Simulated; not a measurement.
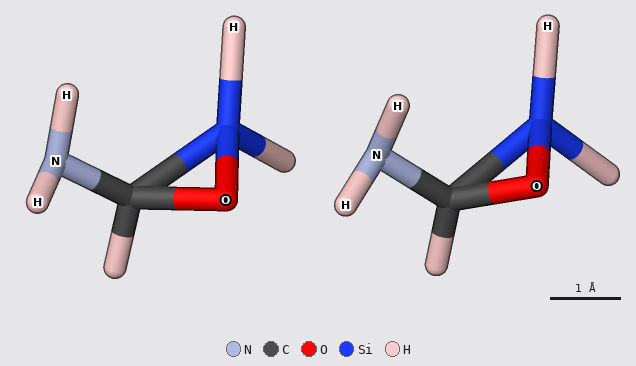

Two geometries of CH5NOSi (coarse preliminary run), drawn at one scale. One is the start of a relaxation, the other its converged end. Style: stick. Shown from a free direction.

These are results of RKS PBE-D4/def2-SVP, not measurements. Settings: force threshold 0.03 eV/Å; at most 200 steps.

Q: Which one is relaxed?

A: The left one is the relaxed one. The start comes from a force field. An H atom moves most after the best rigid fit: 0.38 Å. Largest moves by element: H 0.38 Å, O 0.23 Å, Si 0.21 Å, N 0.10 Å, C 0.04 Å. Among the contacts that change: C–O 1.398 → 1.523 Å, C–Si 1.926 → 1.845 Å, C–H 1.061 → 1.108 Å, H–N 1.075 → 1.028 Å. Among the angles between lasting bonds that change: O–Si–H 105.7° → 118.1°, H–Si–H 123.7° → 112.5°, O–Si–H 106.9° → 116.9°. Among other motions, torsion angles change about C–N by about 25°. The energy falls by 11.7 kcal/mol in 7 accepted moves (8 points after the start). Largest force component: 3 eV/Å at the start, 0.018 eV/Å at the end. The line search rejected the trial step at point 6 of the run, counted from 0.

Run time: the run behind this (9 atoms in its input) took 15 s of wall time on 2 threads of Arm Neoverse V1. The command was `dft run in.yaml --threads 2 --pin off --events-out ev --progress --plain --max-ram 4352MiB`. The host was shared, so the time is rough. The program was a development build.
